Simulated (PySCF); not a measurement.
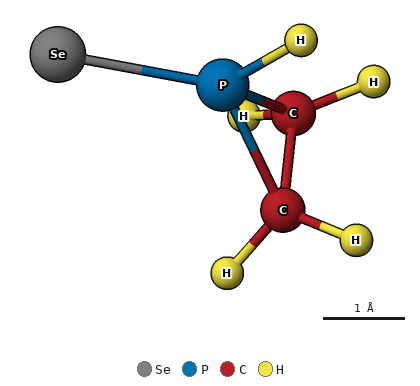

Figure 1. The structure (ball-and-stick view, seen at a tilt). Bond lengths as drawn: C–C 1.53 Å, C–H 1.08 Å, C–P 1.82 Å, H–P 1.39 Å and P–Se 2.08 Å.

**C2H5PSe: NMR shielding calculation**

- system: C2H5PSe, SMILES [Se]=[PH]1CC1
- method: GIAO KT3/aug-cc-pVDZ NMR shielding, non-relativistic, gas phase (PySCF 2.14.0)

The geometry comes from this level: GFN2-xTB. Figures and captions count atoms from 1; the log counts them from 0 in places.

### Input file
```
{"job": {"kind": "nmr", "xc": "KT3", "basis": "aug-cc-pVDZ", "pop": false}, "charge": 0, "multiplicity": 1}
Se     2.686433    -0.055853    -0.992934
P      1.025458    -0.016682     0.264632
C     -0.598623    -0.756444    -0.094088
C     -0.570476     0.778033    -0.102503
H      1.110192    -0.008101     1.653075
H     -1.162521    -1.236585     0.693360
H     -0.703108    -1.238250    -1.058134
H     -1.113797     1.285394     0.682415
H     -0.659996     1.254483    -1.071003
```

The first line tells a small driver script what to run in PySCF; the rest is the geometry in Å.

Run on 1 CPU thread, shared host.

Command:
```bash
OMP_NUM_THREADS=1 python <driver script> task.json out
```

### The program's output
```
coarse grid: 36464 points
cycle   1  E = -2834.6621129725  dE = -3.421e-01  |g| = 4.254e-01  |ddm| = 7.558e+00
cycle   2  E = -2834.5416735841  dE =  1.204e-01  |g| = 7.343e-01  |ddm| = 2.861e+00
cycle   3  E = -2834.7157498482  dE = -1.741e-01  |g| = 1.328e-01  |ddm| = 1.813e+00
cycle   4  E = -2834.7216587952  dE = -5.909e-03  |g| = 4.783e-02  |ddm| = 3.648e-01
cycle   5  E = -2834.7223156593  dE = -6.569e-04  |g| = 2.079e-02  |ddm| = 1.487e-01
cycle   6  E = -2834.7224659878  dE = -1.503e-04  |g| = 4.089e-03  |ddm| = 5.990e-02
cycle   7  E = -2834.7224719754  dE = -5.988e-06  |g| = 9.579e-04  |ddm| = 1.288e-02
final grid: 74280 points
cycle   8  E = -2834.7224408299  dE =  2.172e-07  |g| = 1.308e-03  |ddm| = 1.221e-02
cycle   9  E = -2834.7224399477  dE =  8.823e-07  |g| = 2.074e-03  |ddm| = 7.741e-03
cycle  10  E = -2834.7224413796  dE = -1.432e-06  |g| = 3.743e-04  |ddm| = 5.065e-03
cycle  11  E = -2834.7224414264  dE = -4.681e-08  |g| = 5.209e-05  |ddm| = 8.344e-04
cycle  12  E = -2834.7224414273  dE = -9.213e-10  |g| = 1.360e-05  |ddm| = 1.300e-04
```

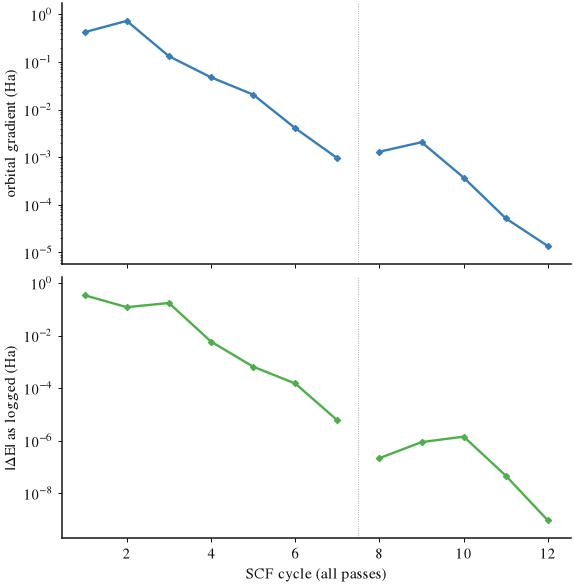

Figure 2. Convergence of the self-consistent field: orbital gradient and size of the energy change against the SCF cycle. The dotted line marks the change from a coarse to the final integration grid. The first 7 cycles use a coarse grid, the final grid takes over at cycle 8, and the field converges after 12 cycles in all.

```
converged SCF energy = -2834.7224414273

GIAO shielding tensors (ppm)
atom      isotropic    diamagn.    paramagn.     s11        s22        s33       span
  0 Se    2326.859    2995.976    -669.117   1936.909   2132.066   2911.601    974.693
  1 P      523.457     959.662    -436.205    369.940    404.578    795.851    425.911
  2 C      180.265     193.180     -12.916    147.926    184.537    208.332     60.406
  3 C      180.264     193.246     -12.982    148.014    184.553    208.225     60.211
  4 H       26.130      22.265       3.864     17.494     22.633     38.261     20.767
  5 H       30.358      32.759      -2.402     25.305     26.078     39.689     14.384
  6 H       30.621      31.229      -0.608     26.528     28.177     37.157     10.629
  7 H       30.368      32.730      -2.362     25.314     26.088     39.703     14.389
  8 H       30.605      31.243      -0.639     26.520     28.153     37.141     10.621
```

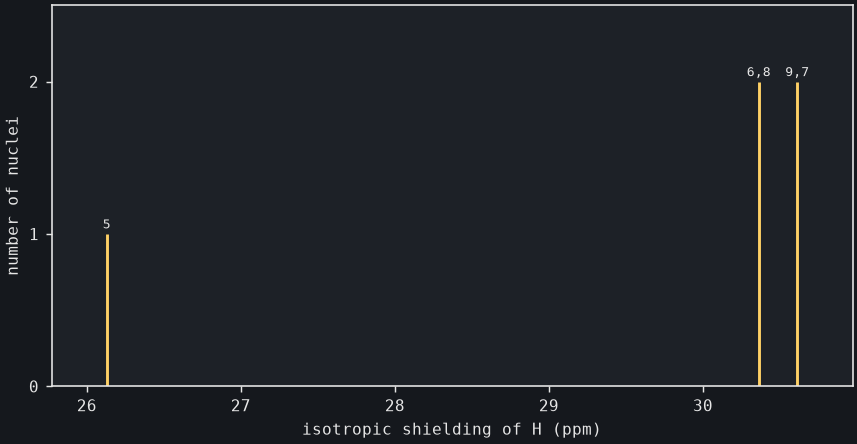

Figure 3. Isotropic shieldings of the hydrogen nuclei in this fixed geometry, labelled by atom number; shielding grows to the right, so chemical shift grows to the left. The least shielded is H5 (26.1 ppm), the most shielded H7 (30.6 ppm).

### Key numbers

| quantity | value |
| --- | --- |
| outcome | converged |
| total energy | −2834.722441 hartree |
| HOMO | −5.18 eV |
| LUMO | −1.46 eV |
| dipole moment | 4.03 D |
| isotropic shielding, Se | 2326.9 ppm |
| isotropic shielding, P | 523.5 ppm |
| isotropic shielding, C | 180.3 ppm |
| isotropic shielding, H | 26.1 to 30.6 ppm |
| wall time | 18 s |
| peak memory | 0.63 GiB |

### Notes

Settings chosen away from the usual ones: KT3/aug-cc-pVDZ. Spin–orbit coupling is left out, which matters for the heavy atoms.

Hardware: one thread of Arm Neoverse V1. The machine was shared with other jobs.
